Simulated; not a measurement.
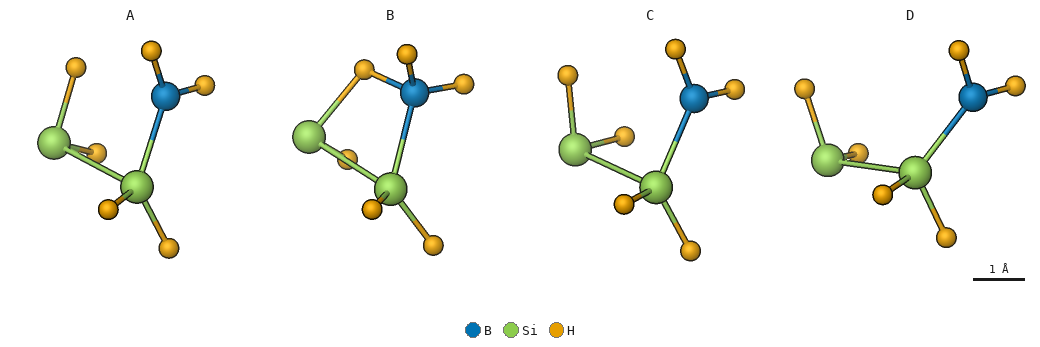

4 geometries from one relaxation of BSi$_{2}$H$_{6}$ (charge −1), in shuffled order. The picture is a ball-and-stick view, seen from a free direction.

The run prepares the start of a later molecular dynamics calculation, from a guessed geometry.

The calculation used RKS PBE/def2-SVP. (no spin polarisation; force threshold 0.02 eV/Å; at most 40 steps)

Question: Order the frames from highest to lowest energy.

Answer: D, C, A, B. They are steps 0, 4, 10, 18, at +0.881 eV, +0.433 eV, +0.361 eV relative to the last. After 16 accepted moves (18 points after the start) the energy has fallen by 0.881 eV. Largest force component: 1.1 eV/Å at the start, 0.011 eV/Å at the end. The line search rejected the trial steps at points 6, 14 of the run, counted from 0. The largest move after the best rigid fit is that of an H atom, 1.65 Å. Largest moves by element: H 1.65 Å, B 0.89 Å, Si 0.51 Å. Some distances before and after: B–H 3.662 → 1.362 Å, B–Si 3.526 → 2.467 Å, H–Si 1.505 → 1.741 Å, B–Si 1.898 → 2.017 Å. New bonds form: B–H (3.66 → 1.36 Å). Among the angles between lasting bonds that change: B–Si–Si 114.9° → 68.3°, Si–Si–H 106.7° → 81.7°, Si–Si–H 103.0° → 120.2°.

Limits of the set-up: the basis has no diffuse functions, which an anion needs.

Time and hardware: the PBE/def2-SVP relaxation behind this (9 atoms in its input) needed 30 s (wall time) on one thread of Arm Neoverse V1, with a peak memory of 0.1 GiB. Command: `dft run input.yaml --threads 1 --pin off --max-ram 2048MiB --backend cpu --events-out ev --progress --plain --runs-dir out`. The host was shared with other jobs. The program was a development build.
